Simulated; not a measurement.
A series of calculations on C$_{3}$H$_{11}$Al

**1. Relaxation**

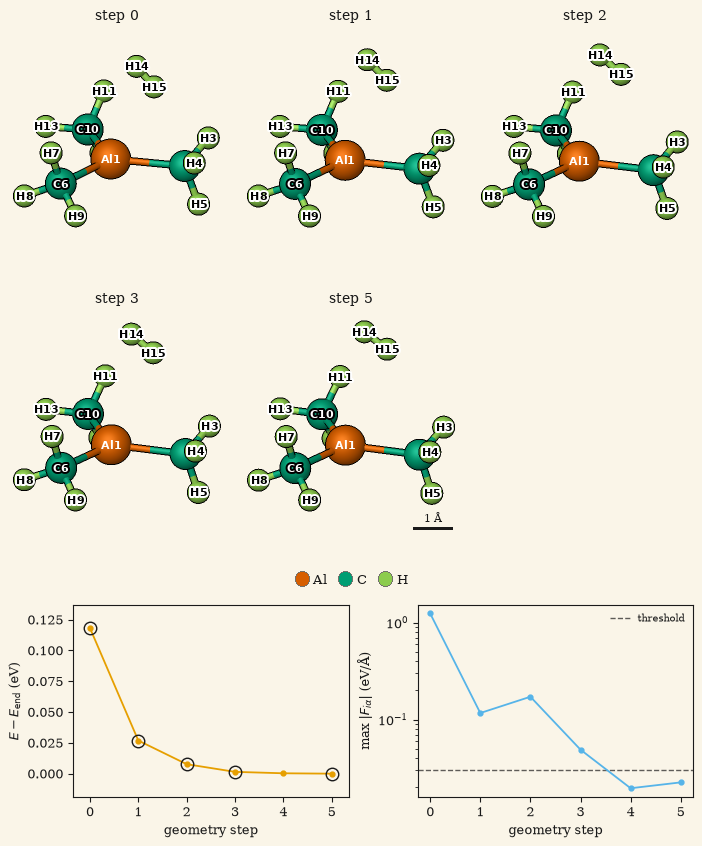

Frames of a relaxation of C3H11Al, marked on the history of the run. A ball-and-stick model, seen from a free direction.

The run was meant to prepare an end point of a later path (reaction) calculation, from a guessed geometry; whether the relaxed structure still is that end point isn't judged here.

Method: RKS BLYP-D4/6-31G* in the program.

Input file:
```yaml
crystal:
  periodic: [false, false, false]
  atoms:
    - { symbol: Al, position_ang: [-0.005509, 0.088152, 0.099526] }
    - { symbol: C, position_ang: [-0.014836, 0.14482, 2.07284] }
    - { symbol: H, position_ang: [-0.939453, -0.264151, 2.51771] }
    - { symbol: H, position_ang: [0.841749, -0.389247, 2.522468] }
    - { symbol: H, position_ang: [0.060665, 1.190056, 2.435521] }
    - { symbol: C, position_ang: [1.723115, 0.049536, -0.869649] }
    - { symbol: H, position_ang: [2.058338, -0.993457, -1.031849] }
    - { symbol: H, position_ang: [1.660342, 0.51491, -1.869355] }
    - { symbol: H, position_ang: [2.533842, 0.553574, -0.313702] }
    - { symbol: C, position_ang: [-1.726494, 0.131247, -0.881703] }
    - { symbol: H, position_ang: [-2.390939, -0.697036, -0.572365] }
    - { symbol: H, position_ang: [-2.283613, 1.063423, -0.667523] }
    - { symbol: H, position_ang: [-1.608642, 0.068852, -1.977472] }
    - { symbol: H, position_ang: [-0.188031, -2.573188, 0.814252] }
    - { symbol: H, position_ang: [-0.148733, -2.031289, 1.275502] }
basis:
  gaussian: { orbitals: "6-31G*" }
hamiltonian:
  xc: blyp
  dispersion: d4
relax:
  f_tol: 0.03
  max_steps: 50
output:
  orbitals: {}
```

Launched with:
```bash
dft run input.yaml --threads 2 --pin off --max-ram 3072MiB --backend cpu --events-out ev --progress --plain --runs-dir out
```

Q: What happens along the run?

A: Over 5 geometry steps the energy falls by 0.118 eV. The largest force component goes from 1.2 to 0.022 eV/Å. H15 moves most after the best rigid fit: 0.60 Å. By element the largest moves are H 0.60 Å, C 0.16 Å, Al 0.09 Å. Near-neighbour distances that change, for instance: H14–H15 0.713 → 0.749 Å, Al1–C2 1.974 → 1.983 Å. From step 0 to 1: H14 moves most (0.20 Å), energy −0.091 eV. From step 1 to 2: H15 moves most (0.17 Å), energy −0.019 eV. From step 2 to 3: H15 moves most (0.13 Å), energy −0.006 eV. From step 3 to 5: H15 moves most (0.11 Å), energy −0.001 eV.

```json
{"step": "0", "E − E(0), eV": "0.0000", "largest force component, eV/Å": "1.2410"}
{"step": "1", "E − E(0), eV": "-0.0913", "largest force component, eV/Å": "0.1167"}
{"step": "2", "E − E(0), eV": "-0.1105", "largest force component, eV/Å": "0.1718"}
{"step": "3", "E − E(0), eV": "-0.1167", "largest force component, eV/Å": "0.0489"}
{"step": "4", "E − E(0), eV": "-0.1179", "largest force component, eV/Å": "0.0196"}
{"step": "5", "E − E(0), eV": "-0.1182", "largest force component, eV/Å": "0.0225"}
```

Limits of the set-up: the start holds two separate molecules, 2.3 Å apart at their closest, whose relative position is a soft coordinate.

**2. Relaxation**

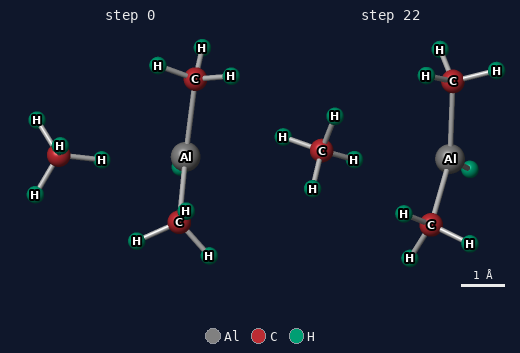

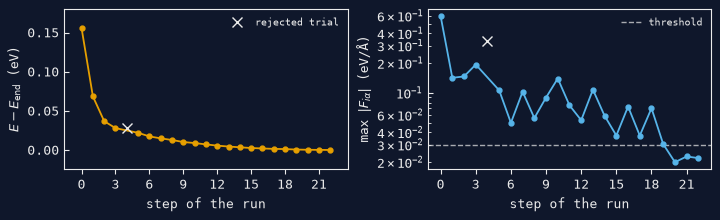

First and last geometry of a relaxation of C$_{3}$H$_{11}$Al, with the history of the run. The picture is a ball-and-stick view, seen at a tilt.

The run was meant to prepare an end point of a later path (reaction) calculation, from a guessed geometry; whether the relaxed structure still is that end point isn't judged here.

All numbers below come from RKS BLYP-D4/6-31G* in the program.

Input file:
```yaml
crystal:
  periodic: [false, false, false]
  atoms:
    - { symbol: Al, position_ang: [-0.058417, -0.840671, -0.544491] }
    - { symbol: C, position_ang: [-0.021295, -0.200014, 2.557343] }
    - { symbol: H, position_ang: [-0.881851, -0.219834, 3.242684] }
    - { symbol: H, position_ang: [0.918881, -0.244034, 3.127562] }
    - { symbol: H, position_ang: [-0.041956, 0.741966, 1.982853] }
    - { symbol: C, position_ang: [1.694801, -0.043892, -0.99194] }
    - { symbol: H, position_ang: [2.37062, -0.77781, -1.465802] }
    - { symbol: H, position_ang: [1.615495, 0.825543, -1.665094] }
    - { symbol: H, position_ang: [2.20827, 0.296972, -0.072798] }
    - { symbol: C, position_ang: [-1.759651, -0.007692, -1.115458] }
    - { symbol: H, position_ang: [-2.646897, -0.617609, -0.876012] }
    - { symbol: H, position_ang: [-1.896519, 0.978221, -0.633394] }
    - { symbol: H, position_ang: [-1.771889, 0.185655, -2.204478] }
    - { symbol: H, position_ang: [-0.086831, -2.143601, 0.335205] }
    - { symbol: H, position_ang: [-0.070961, -1.077002, 1.878022] }
basis:
  gaussian: { orbitals: "6-31G*" }
hamiltonian:
  xc: blyp
  dispersion: d4
relax:
  f_tol: 0.03
  max_steps: 50
```

Launched with:
```bash
dft run input.yaml --threads 2 --pin off --max-ram 3072MiB --backend cpu --events-out ev --progress --plain --runs-dir out
```

**What do the curves and the structures tell?**

It converged. H8 moves most after the best rigid fit: 1.06 Å. By element the largest moves are H 1.06 Å, C 0.25 Å, Al 0.13 Å. Some distances before and after: Al1–H14 1.572 → 1.608 Å. Bond angles that change, for instance: Al1–C10–H12 110.9° → 113.2°. Among other motions, groups turn about Al1–C10 by about 45°, Al1–C6 by about 30°. The energy falls by 0.156 eV in 21 accepted moves (22 points after the start). Largest force component: 0.6 eV/Å at the start, 0.022 eV/Å at the end. The line search rejected the trial step at point 4 of the run, counted from 0.

**3. Path**

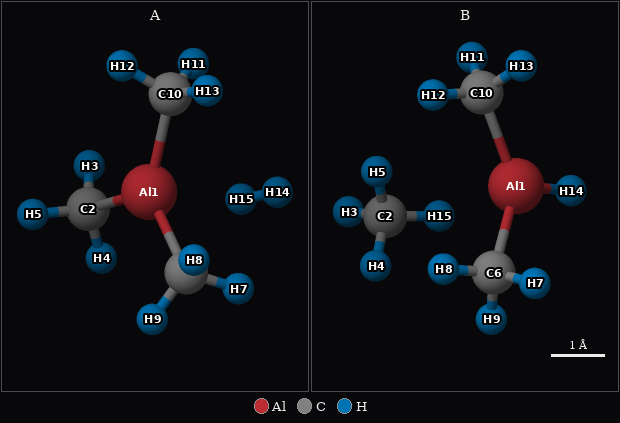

The two relaxed end points of a path for C3H11Al, made up at the start of C3H9Al and H2. A ball-and-stick model, seen from a free direction.

Computed with an electronic-structure code, RKS BLYP-D4/6-31G*.

Run with 7 movable images; climbing image; force threshold 0.05 eV/Å; iteration limit 60.

Start:
```xyz
15

Al   -0.0052    0.1788    0.1153
C    -0.0136    0.3069    2.0944
H    -0.9410   -0.0842    2.5506
H     0.8404   -0.2190    2.5592
H     0.0680    1.3653    2.4114
C     1.7196    0.0945   -0.8585
H     2.0261   -0.9592   -1.0110
H     1.6649    0.5502   -1.8632
H     2.5453    0.5821   -0.3102
C    -1.7248    0.1816   -0.8709
H    -2.4004   -0.6181   -0.5118
H    -2.2709    1.1321   -0.7147
H    -1.6053    0.0504   -1.9610
H    -0.1854   -3.0727    0.6597
H    -0.1458   -2.6326    1.2648
```

End:
```xyz
15

Al   -0.0579   -0.9599   -0.5963
C    -0.0392   -0.0501    2.4184
H    -0.3433    0.0226    3.4741
H     0.9737    0.3604    2.2943
H    -0.7534    0.5245    1.8067
C     1.7176   -0.1134   -0.8053
H     2.1270   -0.3161   -1.8148
H     1.6879    0.9846   -0.6901
H     2.4557   -0.5119   -0.0862
C    -1.7388   -0.0018   -1.0116
H    -2.5732   -0.3219   -0.3624
H    -1.6454    1.0952   -0.9301
H    -2.0571   -0.2163   -2.0506
H    -0.1332   -2.5231   -0.2263
H    -0.0485   -1.1164    2.1346
```

> Predict the minimum-energy path and its barrier.

Forward barrier 25.9 kcal/mol, backward barrier 34.7 kcal/mol, with image 4 at the top; the reaction energy is −8.9 kcal/mol. Breaking: Al1–C2 (1.98 → 2.19 at the top → 3.15 Å), H14–H15 (0.75 → 1.06 at the top → 2.75 Å). Forming: Al1–H14 (3.30 → 1.78 at the top → 1.61 Å), C2–H15 (3.06 → 1.51 at the top → 1.10 Å). The band converged in 22 iterations. The largest component of the band force went from 18 to 0.024 eV/Å. The climbing image converged on the top of the path. Its vibrational analysis gives one imaginary mode (1275i cm⁻¹), as a transition state must have.

Energies of the converged images:

| image | path (Å) | E (kcal/mol) |
| --- | --- | --- |
| 0 | 0.00 | 0.0 |
| 1 | 0.95 | -0.1 |
| 2 | 1.90 | -0.1 |
| 3 | 2.85 | 3.2 |
| 4 | 3.80 | 25.9 |
| 5 | 4.67 | -4.3 |
| 6 | 5.54 | -8.7 |
| 7 | 6.41 | -8.8 |
| 8 | 7.27 | -8.9 |

The geometry at the top of the path:

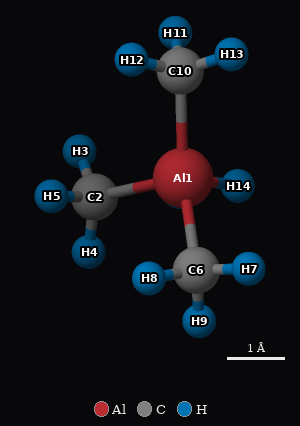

Limits of the set-up: the start holds two separate molecules, 2.9 Å apart at their closest, whose relative position is a soft coordinate.

Wall-clock times: BLYP-D4/6-31G* relaxation (2 runs, 15 atoms), 21 to 69 s each; BLYP-D4/6-31G* vibrational analysis, 2.7 min; BLYP-D4/6-31G* path search (15 atoms), 7.5 min. They ran on 2 threads of Arm Neoverse N1. The times give a sense of scale, and aren't a controlled comparison. The hosts were shared, and the program was a development build.
